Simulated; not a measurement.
# Abstraction of Cl: Si2H3Cl3 + C3H7 → Si2H3Cl2 + C3H7Cl

Species: Si2H3Cl3 `Cl[SiH2][SiH](Cl)Cl`, singlet; C3H7 (methylethyl) `C[CH]C`, doublet; Si2H3Cl2 `Cl[SiH][SiH2]Cl`, doublet; C3H7Cl (2-chloropropane) `CC(C)Cl`, singlet. A radical takes Cl: the energy is the difference in strength between the Si–Cl bond broken and the C–Cl bond made.

Shapes, held fixed at every level: PBE0-D4/def2-TZVP. Flexible molecules stand in one conformer, not always the lowest. Programs: an electronic-structure code. The zero-point and thermal change to 298 K, harmonic and unscaled (PBE0-D4/def2-TZVP), is +6.8 kJ/mol.

```
                level                   kind  ΔH(298 K) (kJ/mol)  less CCSD(T)/CBS estimate
         MP2/def2-SVP    perturbation theory               +82.6                      -11.0
  B3LYP-D4/def2-TZVPP          global hybrid               +98.1                       +4.5
r2SCAN0-D4/def2-TZVPP          global hybrid              +105.6                      +12.0
    B2PLYP/def2-TZVPP          double hybrid               +96.4                       +2.8
        CCSD/def2-SVP  coupled cluster or CI               +88.8                       -4.8
      CCSD/def2-TZVPP  coupled cluster or CI               +95.3                       +1.7
 CCSD(T)/CBS estimate  coupled cluster or CI               +93.6                        0.0
```

The highest level, CCSD(T)/CBS estimate, gives ΔH(298 K) = +93.6 kJ/mol; the levels span +82.6 to +105.6. The column of differences is taken from that level and isn't an error. No measured value is set beside it here. Open shells run unrestricted. The CBS estimate extrapolates MP2 from def2-TZVPP and def2-QZVPP and adds CCSD(T) − MP2 in the triple-zeta set, cores frozen.

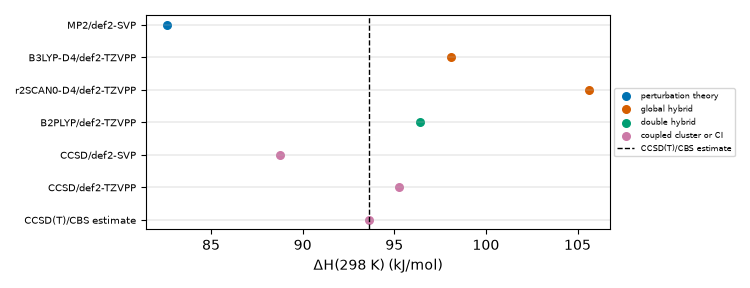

The values of the table, level by level.

Timing: 24 of the runs behind this (inputs of 7 to 11 atoms) needed 1.8 s to 6.8 min of wall time each (median 5.2 s), on 2 to 4 threads of Arm Neoverse V1 or Intel Xeon Platinum 8581C (where recorded). Of these: CCSD(T)/def2-SVP single point (4 runs), 1.8 to 4.9 s each; B3LYP-D4/def2-TZVPP single point (4 runs), 2.8 to 6.5 s each; PBE0-D4/def2-TZVP vibrational analysis (4 runs), 53 s to 3.4 min each; CCSD(T)/def2-TZVPP single point (4 runs), 53 s to 6.8 min each. This isn't a like-for-like benchmark. Some hosts were shared with other jobs. The program was a development build.
